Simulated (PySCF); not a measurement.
# CH4BBr: core binding energies at several levels of theory

Aim: compute the core binding energies of CH4BBr (`CBBr`) at several levels, and see how far they spread and what each costs.

Computed with PySCF 2.14.0, with density-fitted response routines of our own, on a single molecule in the gas phase. Atoms are numbered from 0 throughout.

**1. The molecule as given**

7 atoms, charge 0, multiplicity 1; geometry from: GFN2-xTB. The atoms were then displaced at random by about 0.01 Å, so the start is not that level's minimum.

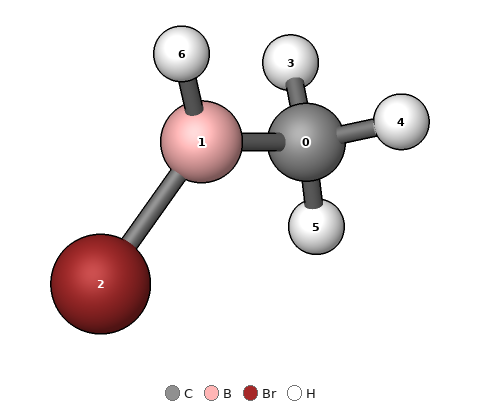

The starting geometry (carbon grey, boron pink, bromine red, hydrogen white), atoms numbered.

**2. Optimising the geometry at PBE0-D3(BJ)/def2-SVP**

Job settings and geometry (Å):

```
{"job": {"xc": "PBE0", "basis": "def2-SVP", "d3": "d3bj", "grid": 1, "shake": 0.01, "kind": "geom"}, "charge": 0, "multiplicity": 1}
C     -0.680610    -0.194250     0.076660
B      0.764460     0.343460    -0.097330
Br     2.180270    -0.845160    -0.198240
H     -1.120950     0.248730     0.970770
H     -1.332130     0.173300    -0.759390
H     -0.798550    -1.247140     0.121350
H      1.021460     1.491960    -0.163760
```

Started as:

```
$ OMP_NUM_THREADS=1 python probes_run.py task.json out
```

The driver reads the jobs from task.json and runs them one after another.

What it wrote:

```text
step   0  E = -2638.80569438  max force = 0.028072
step   1  E = -2638.80895767  max force = 0.007847
step   2  E = -2638.80900611  max force = 0.001611
step   3  E = -2638.80903808  max force = 0.001307
step   4  E = -2638.80904623  max force = 0.000237
optimisation converged
```

It took 17 s on 1 thread of Arm Neoverse N1, shared host; peak memory 0.33 GiB.

The steps of the relaxation:

| step | energy from step 0 (eV) | largest force component (eV/Å) |
| --- | --- | --- |
| 0 | 0.0000 | 1.4435 |
| 1 | -0.0888 | 0.4035 |
| 2 | -0.0901 | 0.0828 |
| 3 | -0.0910 | 0.0672 |
| 4 | -0.0912 | 0.0122 |

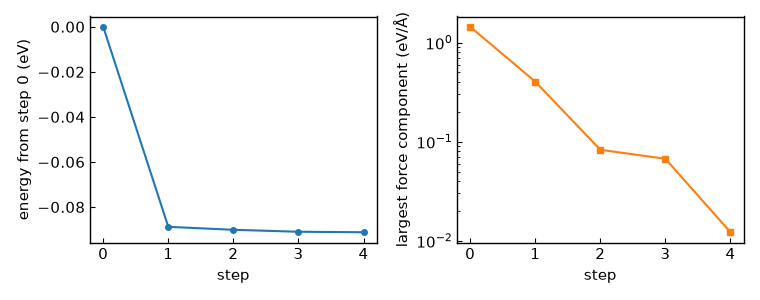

Energy and force, step by step.

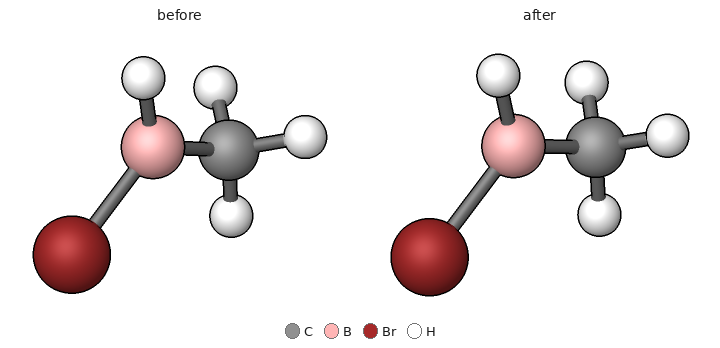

Before and after, at one scale.

Distances of close pairs at the start and the end, largest changes first:

| bond | before (Å) | after (Å) | change (Å) |
| --- | --- | --- | --- |
| B1–Br2 | 1.851 | 1.911 | +0.059 |
| C0–H5 | 1.060 | 1.098 | +0.038 |
| B1–H6 | 1.179 | 1.206 | +0.028 |
| C0–H4 | 1.122 | 1.106 | -0.016 |
| C0–H3 | 1.091 | 1.104 | +0.014 |
| C0–B1 | 1.552 | 1.552 | +0.001 |

The end geometry stands in the next job.

| at the end point | value |
| --- | --- |
| rotational constants (GHz, main isotopes) | 40.201, 3.586, 3.360 |
| dipole moment (D) | 1.41 |

**3. Core-electron binding energies: SCAN, X2C**

Job settings and geometry (Å):

```
{"job": {"kind": "xps"}, "charge": 0, "multiplicity": 1}
C     -0.731763    -0.339538    -0.180590
B      0.743889     0.136077    -0.256180
Br     2.200683    -1.096822    -0.351020
H     -1.224383     0.132986     0.687493
H     -1.267948     0.056474    -1.062548
H     -0.872933    -1.427401    -0.134930
H      1.055188     1.301627    -0.268669
```

With the program's defaults for keys left out, this is: delta-SCF UKS SCAN, pcX-2 on the ionised atom, pcseg-1 elsewhere, spin-free X2C.

What it wrote:

```text
ground state, core basis on atom 0 (C), 106 functions
  cycle   1  E = -2663.98364055  |g| = 3.87e-01
  cycle   2  E = -2663.96616013  |g| = 4.65e-01
  cycle   3  E = -2664.02089031  |g| = 3.39e-02
  cycle   4  E = -2664.02113983  |g| = 1.63e-02
  cycle   5  E = -2664.02121142  |g| = 6.34e-03
  cycle   6  E = -2664.02122982  |g| = 2.01e-03
  cycle   7  E = -2664.02122456  |g| = 2.04e-04
  E(ground) = -2664.16808608 Eh
hole in C 1s of atom 0
  cycle   1  E = -2652.78596542  |g| = 1.50e+00
  cycle   2  E = -2652.18398501  |g| = 1.73e+00
  cycle   3  E = -2653.26207205  |g| = 3.75e-01
  cycle   4  E = -2653.28125411  |g| = 2.97e-01
  cycle   5  E = -2653.34042152  |g| = 4.39e-02
  cycle   6  E = -2653.34147551  |g| = 6.98e-03
  cycle   7  E = -2653.34151120  |g| = 2.38e-03
  cycle   8  E = -2653.34151561  |g| = 8.39e-04
  cycle   9  E = -2653.34151695  |g| = 3.09e-04
  E(ion) = -2653.48641228 Eh   <S^2> = 0.7657   hole on atom = 1.000   binding energy = 290.663 eV
ground state, core basis on atom 1 (B), 106 functions
  cycle   1  E = -2664.01511529  |g| = 4.98e-02
  cycle   2  E = -2664.01480815  |g| = 3.97e-02
  cycle   3  E = -2664.01517786  |g| = 2.10e-02
  cycle   4  E = -2664.01532641  |g| = 1.69e-03
  cycle   5  E = -2664.01532751  |g| = 2.48e-04
  E(ground) = -2664.16411244 Eh
hole in B 1s of atom 1
  cycle   1  E = -2656.35536570  |g| = 1.16e+00
  cycle   2  E = -2654.47929086  |g| = 2.03e+00
  cycle   3  E = -2656.56878586  |g| = 5.18e-01
  cycle   4  E = -2656.70193099  |g| = 3.12e-01
  cycle   5  E = -2656.76894502  |g| = 6.18e-02
  cycle   6  E = -2656.77103496  |g| = 3.33e-02
  cycle   7  E = -2656.77176878  |g| = 1.17e-02
  cycle   8  E = -2656.77193038  |g| = 5.06e-03
  cycle   9  E = -2656.77198775  |g| = 4.12e-03
  cycle  10  E = -2656.77202062  |g| = 2.33e-03
  cycle  11  E = -2656.77202774  |g| = 8.50e-04
  cycle  12  E = -2656.77202941  |g| = 2.19e-04
  E(ion) = -2656.91760166 Eh   <S^2> = 0.8574   hole on atom = 1.000   binding energy = 197.188 eV
```

Wall time 11 s (1 thread of Arm Neoverse N1, shared host); peak memory 0.34 GiB.

Binding energies by hole, beside the orbital energy of the ground state; the difference holds orbital relaxation and, for a density functional, its self-interaction error:

| hole | stands for | environment | ΔSCF (eV) | −ε (eV) | ⟨S²⟩ |
| --- | --- | --- | --- | --- | --- |
| C1s on C0 | C0 | methyl carbon bonded to B | 290.66 | 273.4 | 0.766 |
| B1s on B1 | B1 | boron bonded to C, Br, H | 197.19 (doubtful) | 181.5 | 0.857 |

Doubtful: the ion did not converge, its hole moved, or its ⟨S²⟩ is well above 0.75.

**4. X-ray photoelectron lines: B3LYP, X2C**

Same as in step 3 but for these lines:

```diff
@@ -1,2 +1,2 @@
-{"job": {"kind": "xps"}, "charge": 0, "multiplicity": 1}
+{"job": {"kind": "xps", "xc": "B3LYP"}, "charge": 0, "multiplicity": 1}
 C     -0.731763    -0.339538    -0.180590
```

With the program's defaults for keys left out, this is: delta-SCF UKS B3LYP, pcX-2 on the ionised atom, pcseg-1 elsewhere, spin-free X2C.

What it wrote:

```text
ground state, core basis on atom 0 (C), 106 functions
  cycle   1  E = -2664.08733544  |g| = 3.49e-01
  cycle   2  E = -2664.08111044  |g| = 3.86e-01
  cycle   3  E = -2664.11900048  |g| = 2.13e-02
  cycle   4  E = -2664.11912340  |g| = 9.17e-03
  cycle   5  E = -2664.11914813  |g| = 1.37e-03
  cycle   6  E = -2664.11914635  |g| = 8.31e-04
  cycle   7  E = -2664.11914487  |g| = 9.92e-05
  E(ground) = -2664.12285405 Eh
hole in C 1s of atom 0
  cycle   1  E = -2652.88686942  |g| = 1.51e+00
  cycle   2  E = -2652.44359943  |g| = 1.65e+00
  cycle   3  E = -2653.39133924  |g| = 2.90e-01
  cycle   4  E = -2653.41326042  |g| = 1.80e-01
  cycle   5  E = -2653.43449877  |g| = 2.41e-02
  cycle   6  E = -2653.43485292  |g| = 3.28e-03
  cycle   7  E = -2653.43486182  |g| = 1.22e-03
  cycle   8  E = -2653.43486293  |g| = 4.39e-04
  E(ion) = -2653.43864066 Eh   <S^2> = 0.7590   hole on atom = 1.000   binding energy = 290.732 eV
ground state, core basis on atom 1 (B), 106 functions
  cycle   1  E = -2664.11506874  |g| = 3.30e-02
  cycle   2  E = -2664.11504862  |g| = 1.47e-02
  cycle   3  E = -2664.11506920  |g| = 1.22e-02
  cycle   4  E = -2664.11511653  |g| = 1.16e-03
  cycle   5  E = -2664.11511786  |g| = 2.00e-04
  E(ground) = -2664.11872589 Eh
hole in B 1s of atom 1
  cycle   1  E = -2656.44065179  |g| = 1.16e+00
  cycle   2  E = -2654.81053734  |g| = 1.96e+00
  cycle   3  E = -2656.70051021  |g| = 4.77e-01
  cycle   4  E = -2656.82897798  |g| = 2.15e-01
  cycle   5  E = -2656.85834076  |g| = 4.45e-02
  cycle   6  E = -2656.85938237  |g| = 1.64e-02
  cycle   7  E = -2656.85955670  |g| = 3.85e-03
  cycle   8  E = -2656.85958877  |g| = 1.66e-03
  cycle   9  E = -2656.85960402  |g| = 8.64e-04
  cycle  10  E = -2656.85960626  |g| = 4.74e-04
  E(ion) = -2656.86324442 Eh   <S^2> = 0.7824   hole on atom = 1.000   binding energy = 197.432 eV
```

It took 12 s on 1 thread of Arm Neoverse N1, shared host; peak memory 0.41 GiB.

Binding energies by hole, beside the orbital energy of the ground state; the difference holds orbital relaxation and, for a density functional, its self-interaction error:

| hole | stands for | environment | ΔSCF (eV) | −ε (eV) | ⟨S²⟩ |
| --- | --- | --- | --- | --- | --- |
| C1s on C0 | C0 | methyl carbon bonded to B | 290.73 | 276.7 | 0.759 |
| B1s on B1 | B1 | boron bonded to C, Br, H | 197.43 | 185.1 | 0.782 |

**5. X-ray photoelectron lines: PBE0, X2C**

Same as in step 4 but for these lines:

```diff
@@ -1,2 +1,2 @@
-{"job": {"kind": "xps", "xc": "B3LYP"}, "charge": 0, "multiplicity": 1}
+{"job": {"kind": "xps", "xc": "PBE0"}, "charge": 0, "multiplicity": 1}
 C     -0.731763    -0.339538    -0.180590
```

Level: delta-SCF UKS PBE0, pcX-2 on the ionised atom, pcseg-1 elsewhere, spin-free X2C.

What it wrote:

```text
ground state, core basis on atom 0 (C), 106 functions
  cycle   1  E = -2663.66490736  |g| = 3.07e-01
  cycle   2  E = -2663.66547653  |g| = 3.11e-01
  cycle   3  E = -2663.69000509  |g| = 1.87e-02
  cycle   4  E = -2663.69009478  |g| = 8.73e-03
  cycle   5  E = -2663.69011636  |g| = 2.20e-03
  cycle   6  E = -2663.69011936  |g| = 6.60e-04
  cycle   7  E = -2663.69011795  |g| = 6.24e-05
  E(ground) = -2663.69307109 Eh
hole in C 1s of atom 0
  cycle   1  E = -2652.47805683  |g| = 1.51e+00
  cycle   2  E = -2652.17508711  |g| = 1.53e+00
  cycle   3  E = -2652.98986002  |g| = 2.67e-01
  cycle   4  E = -2653.01267215  |g| = 1.40e-01
  cycle   5  E = -2653.02531527  |g| = 2.03e-02
  cycle   6  E = -2653.02557340  |g| = 2.88e-03
  cycle   7  E = -2653.02558048  |g| = 1.22e-03
  cycle   8  E = -2653.02558205  |g| = 4.28e-04
  E(ion) = -2653.02859722 Eh   <S^2> = 0.7618   hole on atom = 1.000   binding energy = 290.195 eV
ground state, core basis on atom 1 (B), 106 functions
  cycle   1  E = -2663.68630260  |g| = 4.58e-02
  cycle   2  E = -2663.68629654  |g| = 1.40e-02
  cycle   3  E = -2663.68630755  |g| = 1.25e-02
  cycle   4  E = -2663.68635420  |g| = 1.11e-03
  cycle   5  E = -2663.68635445  |g| = 1.45e-04
  E(ground) = -2663.68920634 Eh
hole in B 1s of atom 1
  cycle   1  E = -2656.03506666  |g| = 1.16e+00
  cycle   2  E = -2654.64443328  |g| = 1.84e+00
  cycle   3  E = -2656.30596047  |g| = 4.59e-01
  cycle   4  E = -2656.43205510  |g| = 1.75e-01
  cycle   5  E = -2656.45119530  |g| = 3.93e-02
  cycle   6  E = -2656.45207535  |g| = 1.35e-02
  cycle   7  E = -2656.45223850  |g| = 4.65e-03
  cycle   8  E = -2656.45230936  |g| = 2.62e-03
  cycle   9  E = -2656.45235446  |g| = 1.41e-03
  cycle  10  E = -2656.45236034  |g| = 6.77e-04
  cycle  11  E = -2656.45235921  |g| = 1.71e-04
  E(ion) = -2656.45524523 Eh   <S^2> = 0.8100   hole on atom = 1.000   binding energy = 196.846 eV
```

Wall time 12 s (1 thread of Arm Neoverse N1, shared host); peak memory 0.41 GiB.

The holes in one table. −ε is the ground-state orbital energy:

| hole | stands for | environment | ΔSCF (eV) | −ε (eV) | ⟨S²⟩ |
| --- | --- | --- | --- | --- | --- |
| C1s on C0 | C0 | methyl carbon bonded to B | 290.20 | 278.1 | 0.762 |
| B1s on B1 | B1 | boron bonded to C, Br, H | 196.85 | 186.1 | 0.810 |

**6. Core-electron binding energies: PBE, X2C**

Same as in step 5 but for these lines:

```diff
@@ -1,2 +1,2 @@
-{"job": {"kind": "xps", "xc": "PBE0"}, "charge": 0, "multiplicity": 1}
+{"job": {"kind": "xps", "xc": "PBE"}, "charge": 0, "multiplicity": 1}
 C     -0.731763    -0.339538    -0.180590
```

Method: delta-SCF UKS PBE, pcX-2 on the ionised atom, pcseg-1 elsewhere, spin-free X2C.

What it wrote:

```text
ground state, core basis on atom 0 (C), 106 functions
  cycle   1  E = -2663.54602992  |g| = 4.19e-01
  cycle   2  E = -2663.49957500  |g| = 5.88e-01
  cycle   3  E = -2663.59146036  |g| = 5.03e-02
  cycle   4  E = -2663.59203486  |g| = 2.70e-02
  cycle   5  E = -2663.59226042  |g| = 8.18e-03
  cycle   6  E = -2663.59228468  |g| = 1.03e-03
  cycle   7  E = -2663.59228412  |g| = 1.88e-04
  E(ground) = -2663.59637012 Eh
hole in C 1s of atom 0
  cycle   1  E = -2652.39235071  |g| = 1.52e+00
  cycle   2  E = -2651.39779367  |g| = 2.00e+00
  cycle   3  E = -2652.81970659  |g| = 4.40e-01
  cycle   4  E = -2652.79696880  |g| = 4.64e-01
  cycle   5  E = -2652.94067276  |g| = 4.91e-02
  cycle   6  E = -2652.94200860  |g| = 1.27e-02
  cycle   7  E = -2652.94212746  |g| = 2.43e-03
  cycle   8  E = -2652.94212888  |g| = 3.81e-04
  E(ion) = -2652.94629455 Eh   <S^2> = 0.7598   hole on atom = 1.000   binding energy = 289.803 eV
ground state, core basis on atom 1 (B), 106 functions
  cycle   1  E = -2663.58815311  |g| = 5.64e-02
  cycle   2  E = -2663.58803558  |g| = 2.38e-02
  cycle   3  E = -2663.58789659  |g| = 3.12e-02
  cycle   4  E = -2663.58822017  |g| = 3.16e-03
  cycle   5  E = -2663.58822440  |g| = 4.65e-04
  E(ground) = -2663.59217991 Eh
hole in B 1s of atom 1
  cycle   1  E = -2655.95328716  |g| = 1.17e+00
  cycle   2  E = -2653.70763327  |g| = 2.19e+00
  cycle   3  E = -2656.14735493  |g| = 5.54e-01
  cycle   4  E = -2656.23578293  |g| = 4.47e-01
  cycle   5  E = -2656.37229100  |g| = 7.77e-02
  cycle   6  E = -2656.37483051  |g| = 5.14e-02
  cycle   7  E = -2656.37634261  |g| = 1.53e-02
  cycle   8  E = -2656.37652998  |g| = 3.27e-03
  cycle   9  E = -2656.37654164  |g| = 8.02e-04
  cycle  10  E = -2656.37654254  |g| = 4.38e-04
  E(ion) = -2656.38054680 Eh   <S^2> = 0.8007   hole on atom = 1.000   binding energy = 196.239 eV
```

Run time: 7.2 s. Hardware: 1 thread of Arm Neoverse N1, shared host; peak memory 0.41 GiB.

Binding energies by hole, beside the orbital energy of the ground state; the difference holds orbital relaxation and, for a density functional, its self-interaction error:

| hole | stands for | environment | ΔSCF (eV) | −ε (eV) | ⟨S²⟩ |
| --- | --- | --- | --- | --- | --- |
| C1s on C0 | C0 | methyl carbon bonded to B | 289.80 | 268.9 | 0.760 |
| B1s on B1 | B1 | boron bonded to C, Br, H | 196.24 | 178.4 | 0.801 |

(Part 1 of 2 ends here.)
